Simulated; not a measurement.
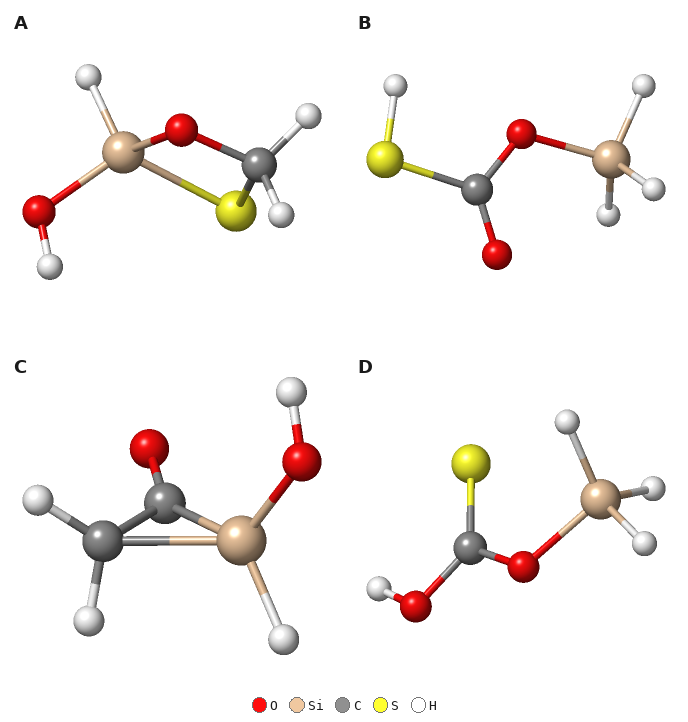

The picture comes from a calculation with the program.

> Match each picture to its SMILES.
(1) OC(=S)O[SiH3]
(2) O[Si@H]1OCS1
(3) O=C1C[Si@@H]1O
(4) O=C(S)O[SiH3]

A is (2), B is (4), C is (3), D is (1).

Cost: 4 timed runs behind this (inputs of 9 atoms) took 14 to 55 s of wall time each, on 2 to 4 threads of various Arm Neoverse and Intel Xeon processors. The hosts were shared with other jobs. The program was a development build.
